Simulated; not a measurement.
# RbZn4P3: a trial structure relaxed, part 2 of 3

Aim: relax RbZn4P3 from this start, VCu3S4 type (P-43m, No. 215), and see where it ends.

DFT PBE, scalar-relativistic, plane waves, PAW. The steps go on from the part before.

### 3 A loose first relaxation

File input.yaml:

```yaml
crystal:
  lattice:
    - [5.6257814708, 0.0, 0.0]
    - [0.0, 5.6257814708, 0.0]
    - [0.0, 0.0, 5.6257814708]
  atoms:
    - { symbol: Rb, position: [0.0, 0.0, 0.0] }
    - { symbol: Zn, position: [0.235, 0.235, 0.235] }
    - { symbol: Zn, position: [0.235, 0.765, 0.765] }
    - { symbol: Zn, position: [0.765, 0.765, 0.235] }
    - { symbol: Zn, position: [0.765, 0.235, 0.765] }
    - { symbol: P, position: [0.5, 0.0, 0.0] }
    - { symbol: P, position: [0.0, 0.5, 0.0] }
    - { symbol: P, position: [0.0, 0.0, 0.5] }
basis:
  ecutwfc: 420
kpoints:
  mp_grid: { grid: [4, 4, 4] }
hamiltonian:
  xc: pbe
scf:
  occupations: { method: gaussian, width: 0.1 }
  lower_state_search: "off"
output:
  forces: true
  stress: true
  eigenvalues: true
relax:
  adjacent_minimum: "off"
  f_tol: 0.04
  max_steps: 70
  cell: { stress_tol: 0.4 }
```

Run with:

```sh
$ dft run input.yaml --threads 1 --pin off --max-ram 2560MiB --backend cpu --events-out ev --progress --plain --runs-dir out
```

Log:

```text
Warning: RAYON_NUM_THREADS=1 ignored (pool sized by the plan → 1); use --threads N
Engine: dft, x86_64-unknown-linux-gnu
Pseudopotentials: kind: paw
Pseudopotential: Rb, paw, valence charge 9, recommended cutoff 420 eV (normal), Rb.paw
Pseudopotential: Zn, paw, valence charge 12, recommended cutoff 420 eV (normal), Zn.paw
Pseudopotential: P, paw, valence charge 5, recommended cutoff 420 eV (normal), P.paw
Functional definition: PBE
  parameter kappa = 0.804
  parameter beta = 0.06672455060314922
  exchange = pbe_x(kappa = kappa, mu = beta*pi^2/3)
  correlation = pbe_c(beta = beta)
Crystal: 8 atoms, lattice volume = 178.053 Å³
Basis set: ecut = 420 eV, 3431 PW (Γ), exchange–correlation on 80×80×80 points (8 copies of the dense FFT grid, shifted against one another)
Bands: 44, of which v1, the nominal top of the filled ones, is band 36 counted from 1 (35 counted from 0)
Symmetry: 24 space group operations
Space group: P-43m (ITA 215), of the structure as read, at distance tolerance 5.6e-5 Å
k-points: 10 of 64 (time reversal used)
Non-local potential: Rb, projectors of the file, l = 0: 3, l = 1: 2, l = 2: 2
Non-local potential: Zn, projectors of the file, l = 0: 2, l = 1: 2, l = 2: 3, l = 3: 1
Non-local potential: P, projectors of the file, l = 0: 2, l = 1: 2, l = 2: 2
PAW form: soft (Blöchl's): semilocal exchange-correlation on the pseudo side does not see the compensation charge
PAW one-centre angular grid: Rb, 110 points (default); XC on 64 Gauss nodes
PAW one-centre angular grid: Zn, 590 points (default); XC on 64 Gauss nodes
PAW one-centre angular grid: P, 110 points (default); XC on 64 Gauss nodes
Initial density: superposition of atomic densities (neutral atoms: chi_scale 0, normalization atom), corrected by the library's trained network
Initial wavefunctions: pseudopotential atomic-orbital guess
Functional: x = pbe(κ = 0.804, μ = 0.2195149727645171), c = pbe(β = 0.06672455060314922)
SCF iter   1: F=—  HF=-18803.318607 eV  |F-HF|=—  |Δ(HF+E_count)|=         —  Δρ=5.01e-3  dr2=8.44e-2  ethr=1.77e-3  ⟨swp⟩=10.5  Hψ=2491  notcnv=0
preconditioner: auto → LDOS  [insulator: Δε(μ)=0.195 eV  Ē_g=9.842 eV  σ=0.100 eV  W_gap=0.78  n_scr=32 (ndim 8)  ℏωp=23.3 eV  f_vac=0.119  D(μ)=1.73/eV (n_scr^D=6)  ε∞_Penn≈6.6  β→1.0]
SCF iter   2: F=—  HF=-18803.307128 eV  |F-HF|=—  |Δ(HF+E_count)|=   1.15e-2  Δρ=3.37e-3  dr2=3.27e-2  ethr=1.17e-4  ⟨swp⟩=2.9  Hψ=1045  notcnv=0  defer=20
SCF iter   3: F=—  HF=-18803.298246 eV  |F-HF|=—  |Δ(HF+E_count)|=   8.88e-3  Δρ=2.00e-3  dr2=4.94e-3  ethr=4.55e-5  ⟨swp⟩=2.0  Hψ=800  notcnv=0  defer=20
SCF iter   4: F=—  HF=-18803.296700 eV  |F-HF|=—  |Δ(HF+E_count)|=   1.55e-3  Δρ=4.93e-4  dr2=8.25e-4  ethr=6.86e-6  ⟨swp⟩=2.0  Hψ=745  notcnv=0  defer=18
SCF iter   5: F=—  HF=-18803.296470 eV  |F-HF|=—  |Δ(HF+E_count)|=   2.29e-4  Δρ=1.05e-4  dr2=5.24e-5  ethr=1.15e-6  ⟨swp⟩=2.0  Hψ=786  notcnv=0  defer=18
SCF iter   6: F=—  HF=-18803.296517 eV  |F-HF|=—  |Δ(HF+E_count)|=   4.67e-5  Δρ=4.13e-5  dr2=1.31e-5  ethr=7.28e-8  ⟨swp⟩=2.8  Hψ=655  notcnv=0  defer=18
SCF iter   7: F=—  HF=-18803.296522 eV  |F-HF|=—  |Δ(HF+E_count)|=   4.91e-6  Δρ=7.40e-6  dr2=3.35e-7  ethr=1.82e-8  ⟨swp⟩=2.9  Hψ=724  notcnv=0  defer=18
SCF iter   8: F=-18803.296522 eV  HF=-18803.296522 eV  |F-HF|=6.22e-9  |Δ(HF+E_count)|=   2.01e-7  Δρ=1.55e-6  dr2=4.74e-9  ethr=1.39e-10  ⟨swp⟩=12.8  Hψ=2333  notcnv=0
SCF 1 converged in 8 iterations: F = -18803.296522 eV  dr2 = 4.74e-9
relax step   1: F+E_penalty+E_count = -18803.29652214 eV  Δ(F+E_penalty+E_count) = +0.000e0 eV  max|allowed force component| = 1.828e0 eV/Å  Δτ_max = 0.0000 Å  P = +17.864 GPa  Ω = 178.053 Å³  (8 SCF iters, dr2 threshold 1.00e-7 eV, accepted)
Crystal: 8 atoms, lattice volume = 204.106 Å³
Basis set: ecut = 420 eV, 3911 PW (Γ), exchange–correlation on 80×80×80 points (8 copies of the dense FFT grid, shifted against one another)
Initial density: handed on by an earlier stage of this run
Initial wavefunctions: those handed on with the density
iter 1 solved again at ethr=7.97e-4 eV; its pass at ethr=3.10e-3 eV (dr2=5.74e-1 eV) is discarded
SCF iter   1: F=—  HF=-18805.626577 eV  |F-HF|=—  |Δ(HF+E_count)|=         —  Δρ=1.05e-2  dr2=5.75e-1  ethr=7.97e-4  ⟨swp⟩=1.0  Hψ=2581  notcnv=0
preconditioner: auto → LDOS  [insulator: Δε(μ)=0.148 eV  Ē_g=9.397 eV  σ=0.100 eV  W_gap=0.67  n_scr=32 (ndim 8)  ℏωp=21.7 eV  f_vac=0.167  D(μ)=3.98/eV (n_scr^D=26)  ε∞_Penn≈6.4  β→1.0]
SCF iter   2: F=—  HF=-18805.529935 eV  |F-HF|=—  |Δ(HF+E_count)|=   9.66e-2  Δρ=6.76e-3  dr2=1.07e-1  ethr=7.97e-4  ⟨swp⟩=3.1  Hψ=898  notcnv=0
preconditioner: auto → none  [metal: Δε(μ)=0.118 eV  Ē_g=9.209 eV  σ=0.100 eV  W_gap=0.46  n_scr=32 (ndim 8)  ℏωp=21.7 eV  f_vac=0.153  D(μ)=1.28/eV (n_scr^D=0)  β→0.5]
SCF iter   3: F=—  HF=-18805.500981 eV  |F-HF|=—  |Δ(HF+E_count)|=   2.90e-2  Δρ=2.92e-3  dr2=1.24e-2  ethr=1.49e-4  ⟨swp⟩=2.0  Hψ=889  notcnv=0  defer=20
SCF iter   4: F=—  HF=-18805.497157 eV  |F-HF|=—  |Δ(HF+E_count)|=   3.82e-3  Δρ=5.98e-4  dr2=5.84e-4  ethr=1.72e-5  ⟨swp⟩=2.0  Hψ=730  notcnv=0  defer=20
SCF iter   5: F=—  HF=-18805.497373 eV  |F-HF|=—  |Δ(HF+E_count)|=   2.16e-4  Δρ=3.42e-4  dr2=2.11e-4  ethr=8.12e-7  ⟨swp⟩=2.0  Hψ=774  notcnv=0  defer=20
SCF iter   6: F=—  HF=-18805.497396 eV  |F-HF|=—  |Δ(HF+E_count)|=   2.27e-5  Δρ=7.81e-5  dr2=1.51e-5  ethr=2.93e-7  ⟨swp⟩=2.0  Hψ=722  notcnv=0  defer=20
SCF iter   7: F=—  HF=-18805.497404 eV  |F-HF|=—  |Δ(HF+E_count)|=   7.82e-6  Δρ=2.37e-5  dr2=1.37e-6  ethr=2.09e-8  ⟨swp⟩=2.3  Hψ=762  notcnv=0  defer=20
SCF iter   8: F=-18805.497404 eV  HF=-18805.497404 eV  |F-HF|=9.25e-9  |Δ(HF+E_count)|=   3.16e-7  Δρ=3.52e-6  dr2=3.46e-8  ethr=1.11e-9  ⟨swp⟩=12.3  Hψ=2308  notcnv=0
SCF 2 converged in 8 iterations: F = -18805.497404 eV  dr2 = 3.46e-8
relax step   2: F+E_penalty+E_count = -18805.49740414 eV  Δ(F+E_penalty+E_count) = -2.201e0 eV  max|allowed force component| = 7.640e-1 eV/Å  Δτ_max = 0.0451 Å  P = +5.807 GPa  Ω = 204.106 Å³  energy of the carried Pulay correction = -9.309e-3 eV  (8 SCF iters, dr2 threshold 8.00e-7 eV, accepted)
Crystal: 8 atoms, lattice volume = 212.078 Å³
Basis set: ecut = 420 eV, 4139 PW (Γ), exchange–correlation on 80×80×80 points (8 copies of the dense FFT grid, shifted against one another)
iter 1 solved again at ethr=2.65e-4 eV; its pass at ethr=3.10e-3 eV (dr2=1.91e-1 eV) is discarded
SCF iter   1: F=—  HF=-18806.076334 eV  |F-HF|=—  |Δ(HF+E_count)|=         —  Δρ=6.07e-3  dr2=1.87e-1  ethr=2.65e-4  ⟨swp⟩=1.0  Hψ=2556  notcnv=0
preconditioner: auto → LDOS  [metal: Δε(μ)=0.021 eV  Ē_g=9.043 eV  σ=0.100 eV  W_gap=0.12  n_scr=32 (ndim 8)  ℏωp=21.3 eV  f_vac=0.131  D(μ)=5.16/eV (n_scr^D=26)  β→1.0]
SCF iter   2: F=—  HF=-18806.039693 eV  |F-HF|=—  |Δ(HF+E_count)|=   3.66e-2  Δρ=3.30e-3  dr2=2.43e-2  ethr=2.59e-4  ⟨swp⟩=2.1  Hψ=811  notcnv=0
SCF iter   3: F=—  HF=-18806.038195 eV  |F-HF|=—  |Δ(HF+E_count)|=   1.50e-3  Δρ=2.68e-3  dr2=1.11e-2  ethr=3.38e-5  ⟨swp⟩=2.6  Hψ=1011  notcnv=0
SCF iter   4: F=—  HF=-18806.034605 eV  |F-HF|=—  |Δ(HF+E_count)|=   3.59e-3  Δρ=7.57e-4  dr2=2.97e-3  ethr=1.55e-5  ⟨swp⟩=2.5  Hψ=813  notcnv=0
SCF iter   5: F=—  HF=-18806.033919 eV  |F-HF|=—  |Δ(HF+E_count)|=   6.86e-4  Δρ=2.28e-4  dr2=2.92e-4  ethr=4.12e-6  ⟨swp⟩=2.8  Hψ=781  notcnv=0
SCF iter   6: F=—  HF=-18806.033906 eV  |F-HF|=—  |Δ(HF+E_count)|=   1.31e-5  Δρ=4.64e-5  dr2=1.07e-5  ethr=4.06e-7  ⟨swp⟩=3.0  Hψ=819  notcnv=0
SCF iter   7: F=-18806.033906 eV  HF=-18806.033906 eV  |F-HF|=1.15e-7  |Δ(HF+E_count)|=   1.89e-7  Δρ=6.22e-6  dr2=2.07e-7  ethr=1.11e-9  ⟨swp⟩=10.3  Hψ=2740  notcnv=0
SCF 3 converged in 7 iterations: F = -18806.033906 eV  dr2 = 2.07e-7
relax step   3: F+E_penalty+E_count = -18806.03390609 eV  Δ(F+E_penalty+E_count) = -5.365e-1 eV  max|allowed force component| = 2.336e-1 eV/Å  Δτ_max = 0.1012 Å  P = +1.772 GPa  Ω = 212.078 Å³  energy of the carried Pulay correction = -1.191e-2 eV  (7 SCF iters, dr2 threshold 8.00e-7 eV, accepted)
[... 12 lines left out ...]
relax step   4: F+E_penalty+E_count = -18806.09548252 eV  Δ(F+E_penalty+E_count) = -6.158e-2 eV  max|allowed force component| = 6.438e-2 eV/Å  Δτ_max = 0.0818 Å  P = -0.506 GPa  Ω = 217.662 Å³  energy of the carried Pulay correction = -1.367e-2 eV  (7 SCF iters, dr2 threshold 8.00e-7 eV, accepted)
[... 11 lines left out ...]
relax step   5: F+E_penalty+E_count = -18806.10367440 eV  Δ(F+E_penalty+E_count) = -8.192e-3 eV  max|allowed force component| = 8.588e-3 eV/Å  Δτ_max = 0.0204 Å  P = +0.033 GPa  Ω = 216.278 Å³  energy of the carried Pulay correction = -1.324e-2 eV  (6 SCF iters, dr2 threshold 6.39e-7 eV, accepted)
Basis set: ecut = 420 eV, 4169 PW (Γ), exchange–correlation on 90×90×90 points (8 copies of the dense FFT grid, shifted against one another)
Initial wavefunctions: pseudopotential atomic-orbital guess (no wavefunctions were taken with the density)
iter 1 solved again at ethr=7.80e-7 eV; its pass at ethr=3.10e-3 eV (dr2=5.62e-4 eV) is discarded
SCF iter   1: F=—  HF=-18806.039144 eV  |F-HF|=—  |Δ(HF+E_count)|=         —  Δρ=1.27e-3  dr2=7.65e-4  ethr=7.80e-7  ⟨swp⟩=4.0  Hψ=3435  notcnv=0
preconditioner: auto → LDOS  [metal: Δε(μ)=0.056 eV  Ē_g=8.845 eV  σ=0.100 eV  W_gap=0.30  n_scr=32 (ndim 8)  ℏωp=21.1 eV  f_vac=0.080  D(μ)=5.21/eV (n_scr^D=26)  β→1.0]
SCF iter   2: F=—  HF=-18806.119120 eV  |F-HF|=—  |Δ(HF+E_count)|=   8.00e-2  Δρ=3.20e-4  dr2=7.88e-4  ethr=7.80e-7  ⟨swp⟩=2.4  Hψ=853  notcnv=0
SCF iter   3: F=—  HF=-18806.118299 eV  |F-HF|=—  |Δ(HF+E_count)|=   8.21e-4  Δρ=1.62e-4  dr2=1.03e-4  ethr=7.80e-7  ⟨swp⟩=3.0  Hψ=764  notcnv=0
SCF iter   4: F=—  HF=-18806.118897 eV  |F-HF|=—  |Δ(HF+E_count)|=   5.98e-4  Δρ=1.04e-4  dr2=4.19e-5  ethr=1.43e-7  ⟨swp⟩=2.0  Hψ=669  notcnv=0
SCF iter   5: F=—  HF=-18806.118996 eV  |F-HF|=—  |Δ(HF+E_count)|=   9.88e-5  Δρ=5.67e-5  dr2=6.55e-6  ethr=5.82e-8  ⟨swp⟩=2.0  Hψ=723  notcnv=0
SCF iter   6: F=—  HF=-18806.118972 eV  |F-HF|=—  |Δ(HF+E_count)|=   2.37e-5  Δρ=6.77e-6  dr2=9.56e-8  ethr=9.10e-9  ⟨swp⟩=2.0  Hψ=742  notcnv=0
SCF iter   7: F=—  HF=-18806.118973 eV  |F-HF|=—  |Δ(HF+E_count)|=   2.26e-7  Δρ=1.95e-6  dr2=3.77e-8  ethr=1.33e-10  ⟨swp⟩=2.5  Hψ=769  notcnv=0
SCF iter   8: F=-18806.118973 eV  HF=-18806.118973 eV  |F-HF|=8.08e-10  |Δ(HF+E_count)|=   2.33e-9  Δρ=4.57e-7  dr2=1.27e-9  ethr=7.11e-12  ⟨swp⟩=5.1  Hψ=2010  notcnv=0
SCF 6 converged in 8 iterations: F = -18806.118973 eV  dr2 = 1.27e-9
relax step   6: F+E_penalty+E_count = -18806.11897263 eV  Δ(F+E_penalty+E_count) = -1.530e-2 eV  max|allowed force component| = 9.490e-3 eV/Å  Δτ_max = 0.0000 Å  P = +0.096 GPa  Ω = 216.278 Å³  stress off target by 9.56e-2 GPa  SCF on the basis re-selected at this cell (its energy is not comparable with the rows above)  (8 SCF iters)
basis re-selected at this cell: Δ(F+E_penalty+E_count) = -1.530e-2 eV, ΔP = +0.063 GPa vs the last step (what re-selecting the basis moved, of the pressure what is left beyond the Pulay correction that the steps carried, after the strain that the cell walked since its last selection, with what the two solves' SCF thresholds leave and, on support functions, any second-order correction that the steps lacked; it is no measure of the basis error at this ecutwfc). The dense FFT grid was sized anew with the basis: this SCF ran on 45×45×45 points, the steps before it on 40×40×40, so part of this shift can come from that change (see relax.cell in the input reference). This SCF's stress stands 9.56e-2 GPa from its target on what of the cell is left free (relax.cell.stress_tol is 4.00e-1 GPa) and its largest allowed force component is 9.49e-3 eV/Å (relax.f_tol is 4.00e-2 eV/Å): within both
SCF converged after 8 iterations
Free energy (F): -18806.118973 eV
Harris-Foulkes:  -18806.118973 eV  (|F-HF|=8.08e-10)
Internal energy: -18806.092037 eV  (E = F + TS)
E sigma→0 (E₀):  -18806.105505 eV
Entropy (-TS):   -0.026936 eV (-3.367 meV/atom)
Fermi energy:    4.208058 eV
--- Per-component energies (eV) ---
  E_band       = -164.974023
  E_kinetic    = 920.733264
  E_local      = -9362.543755  (includes V_loc(G=0)·N_el)
  E_nonlocal   = 2731.263613
  E_hartree    = 3855.687864
  E_xc         = -856.984621
  E_vxc        = -517.504874  (∫ρ·V_xc dr)
  E_paw        = -11637.805661  (= ΣΔE_a)
  E_vpaw       = -1648.297666  (= ΣTr[D̂ρ^β])
  E_aug_tail   = -0.001433  (compensation charges beyond the density's cutoff)
  E_ewald      = -4456.441308
  E_smearing   = -0.026936  (= −TS)
  E_closure    = -0.000000  (closes the sum)
  Σ components = -18806.118973   (vs F -18806.118973, Δ=0.00e0)
--- Forces (eV/Å), atoms counted from 1 ---
  atom   1  Rb     0.00000000    -0.00000000    -0.00000000
  atom   2  Zn    -0.00949046    -0.00949046    -0.00949046
  atom   3  Zn    -0.00949046     0.00949046     0.00949046
  atom   4  Zn     0.00949046     0.00949046    -0.00949046
  atom   5  Zn     0.00949046    -0.00949046     0.00949046
  atom   6  P     -0.00000000     0.00000000     0.00000000
  atom   7  P     -0.00000000    -0.00000000     0.00000000
  atom   8  P     -0.00000000     0.00000000     0.00000000
  max |Σ_I F_I| component: 6.85e-17 eV/Å
--- Stress (GPa, compression-positive) ---
        0.095614      -0.000000      -0.000000
       -0.000000       0.095614       0.000000
       -0.000000       0.000000       0.095614
  P = ⅓ Tr σ = 0.0956 GPa (0.956 kbar)
--- Band table (eV; the first three rows and the last of 10) ---
  k-point 0: bands = ["-22.0139", "-6.8191", "-6.8191", "-6.8191", "-5.5488", "-4.8585", "-4.8585", "-2.4871", "-2.4871", "-2.4871", "-2.4427", "-2.4105", "-2.4105", "-2.4105", "-2.4045", "-2.4045", "-2.4045", "-2.3491", "-2.3491", "-2.2940", "-2.2940", "-2.2940", "-2.2469", "-2.2469", "-2.2469", "-1.9982", "-1.9982", "1.0890", "1.0890", "1.0890", "2.9522", "3.0164", "3.0164", "3.0164", "4.3728", "4.3728", "4.3728", "6.3377", "6.3377", "6.3377", "7.3127", "7.3127", "8.1372", "8.1372"]
  k-point 1: bands = ["-22.0135", "-7.0523", "-6.8159", "-6.8159", "-5.3845", "-4.8575", "-4.5960", "-2.4897", "-2.4812", "-2.4812", "-2.4347", "-2.4223", "-2.4214", "-2.4214", "-2.4129", "-2.3852", "-2.3852", "-2.3563", "-2.3419", "-2.3010", "-2.3010", "-2.2843", "-2.2606", "-2.2524", "-2.2524", "-2.0280", "-1.9570", "0.9713", "1.0701", "1.0701", "2.7895", "2.8043", "2.9452", "2.9452", "4.1606", "4.2270", "4.2270", "6.3668", "6.6577", "6.7658", "6.7658", "7.9849", "8.0156", "8.0156"]
  k-point 2: bands = ["-22.0130", "-7.2244", "-6.8127", "-6.8127", "-5.3062", "-4.8564", "-4.2871", "-2.4856", "-2.4761", "-2.4761", "-2.4444", "-2.4325", "-2.4265", "-2.4265", "-2.4120", "-2.3657", "-2.3613", "-2.3613", "-2.3351", "-2.3196", "-2.3196", "-2.2722", "-2.2559", "-2.2559", "-2.2559", "-2.0848", "-1.9183", "1.0262", "1.0489", "1.0489", "2.0870", "2.5925", "2.8764", "2.8764", "4.1538", "4.1538", "4.8844", "5.5653", "6.5272", "6.7452", "6.7452", "8.0808", "8.9499", "8.9499"]
  k-point 9: bands = ["-22.0113", "-7.2030", "-7.2030", "-7.2030", "-4.2693", "-4.2693", "-4.2693", "-2.5249", "-2.5249", "-2.4579", "-2.4109", "-2.4109", "-2.4109", "-2.3796", "-2.3796", "-2.3796", "-2.3387", "-2.3387", "-2.3387", "-2.3318", "-2.3318", "-2.3318", "-2.2446", "-2.2446", "-1.9886", "-1.9886", "-1.9886", "0.2863", "0.4711", "0.4711", "0.4711", "3.2283", "3.2283", "3.3401", "4.1423", "4.1423", "4.1423", "6.5026", "6.5026", "6.5026", "8.4036", "8.4036", "8.4036", "9.7063"]
--- Relaxed structure (5 steps of the walk, 5 accepted, 1 SCFs on fresh bases) ---
  F+E_penalty+E_count = -18806.11897263 eV   max|allowed force component| = 9.490e-3 eV/Å   (the final SCF, on the basis selected at the relaxed cell)
  cell:  # Å, volume = 216.2784 Å³
    - [6.002576896150655, 3.498772732303479e-33, -4.172831223666097e-34]
    - [-2.6642030897356764e-33, 6.002576896150655, 2.2469184383435045e-32]
    - [-4.172831258967098e-34, 2.1955603061401683e-32, 6.0025768961506545]
  atoms:
    - { symbol: Rb, position: [-8.094251701873474e-19, -5.396167801248985e-19, 3.8544055723207043e-19] }
    - { symbol: Zn, position: [0.2563197137391641, 0.2563197137391641, 0.2563197137391641] }
    - { symbol: Zn, position: [0.2563197137391641, 0.7436802862608358, 0.7436802862608358] }
    - { symbol: Zn, position: [0.7436802862608358, 0.7436802862608358, 0.2563197137391641] }
    - { symbol: Zn, position: [0.7436802862608358, 0.2563197137391641, 0.7436802862608358] }
    - { symbol: P, position: [0.49999999999999994, -5.396167801248991e-19, 3.8544055723207077e-19] }
    - { symbol: P, position: [-8.094251701873471e-19, 0.49999999999999994, 3.8544055723207e-19] }
    - { symbol: P, position: [-8.094251701873469e-19, -5.396167801248986e-19, 0.5] }
```

It took 65 s on 1 thread of Oxide Virtual Turin-like (Zen 5), shared host; peak memory 0.5 GiB.

The steps of the relaxation:

| step | E - E(step 1) (eV/cell) | largest force component (eV/Å) | pressure (GPa) | volume (Å³) |
| --- | --- | --- | --- | --- |
| 1 | 0.0000 | 1.8282 | 17.86 | 178.05 |
| 2 | -2.2009 | 0.7640 | 5.81 | 204.11 |
| 3 | -2.7374 | 0.2336 | 1.77 | 212.08 |
| 4 | -2.7990 | 0.0644 | -0.51 | 217.66 |
| 5 | -2.8072 | 0.0086 | 0.03 | 216.28 |
| 6 | -2.8225 | 0.0095 | 0.10 | 216.28 |

Step 1 is the start. Step 6 repeats the geometry before it on a plane-wave basis chosen anew for that cell, so its energy need not be comparable with the rows above.

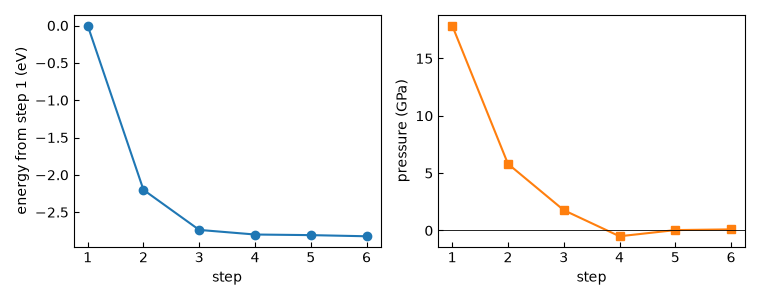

Energy and pressure along the relaxation.

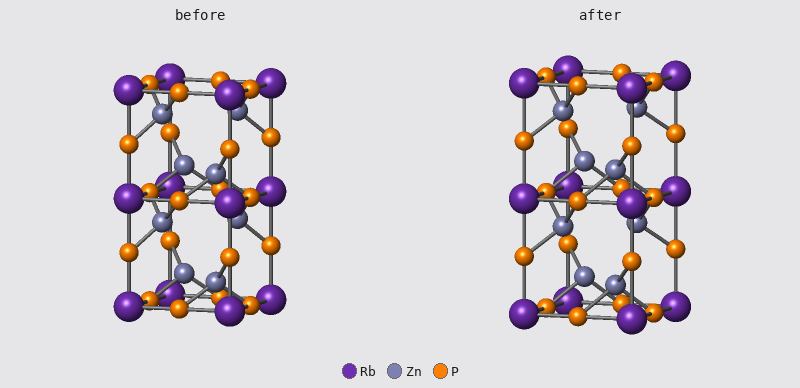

The structure before (left) and after (right) the relaxation, drawn at the same scale.

|  | before | after | change |
| --- | --- | --- | --- |
| a (Å) | 5.626 | 6.003 | +6.7 % |
| b (Å) | 5.626 | 6.003 | +6.7 % |
| c (Å) | 5.626 | 6.003 | +6.7 % |
| volume (Å³/atom) | 22.26 | 27.03 | +21.5 % |
| shortest distance (Å) | 2.290 | 2.622 | +14.5 % |
| space group (0.01 Å) | P-43m | P-43m | same |

Forces and stress were held to the start's 24 operations: a distortion of lower symmetry was not tested.

[end of part 2 of 3]
